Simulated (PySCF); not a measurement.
**Geometry relaxation of C₂HFO (part 4 of 4)**

The same run, continued: C₂HFO; HF/def2-SVP, RHF (PySCF 2.14.0). The geometry: force field.

Geometry of the input (Å):
```
F  -0.6359  -0.8019  1.5936
C  -0.2372  -0.3749  0.4164
C  0.2142  0.4945  -0.4103
O  0.0964  -0.7788  -0.8446
H  0.6124  1.3875  -0.7966
```

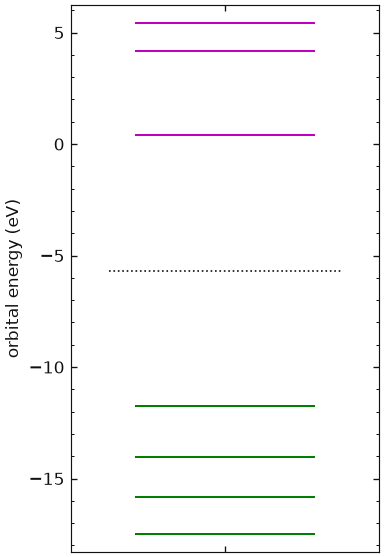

*Orbital energies near the frontier; the dotted line parts filled from empty levels, and levels within 0.02 eV of each other stand side by side.*

Highest filled −11.77 eV, lowest empty 0.42 eV, 12.19 eV apart.

### Results in brief

```json
{"quantity": "outcome", "value": "converged"}
{"quantity": "total energy", "value": "−250.286598 hartree"}
{"quantity": "basis functions", "value": "61"}
{"quantity": "HOMO", "value": "−11.77 eV"}
{"quantity": "LUMO", "value": "0.42 eV"}
{"quantity": "dipole moment", "value": "2.65 D"}
{"quantity": "wall time", "value": "19 s"}
{"quantity": "peak memory", "value": "0.18 GiB"}
```

Hardware: one thread of Arm Neoverse V2. The host was shared with other jobs.
